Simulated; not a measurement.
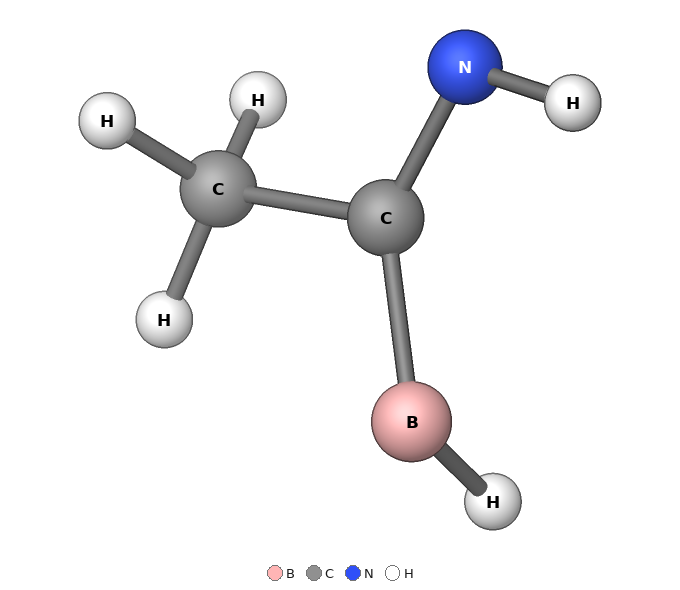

Simulated data, not a measurement (program: the program).

A ball-and-stick model of a molecule. Every bond is drawn as one stick, whatever its order.

The species has charge −1 and is a spin singlet.

Give the formula.

C₂H₅BN⁻, 9 atoms: 2 carbon, 5 hydrogen, 1 boron and 1 nitrogen.

How many atoms are distinct by symmetry?

9: 1 B, 1 C, 1 C, 1 N, 1 H, 1 H, 1 H, 1 H, 1 H.

How many bonds of each kind are drawn?

3 C–H, 1 C–B, 1 N–H, 1 C–C, 1 B–H, 1 C–N. Sticks follow a distance rule.

Give the symmetry (Schoenflies symbol).

C1.

The PBE0-D4/def2-TZVPD run behind this (9 atoms in its input) took 43 s of wall time on 2 threads of Arm Neoverse V1. The host was shared, so the time is rough. The program was a development build.
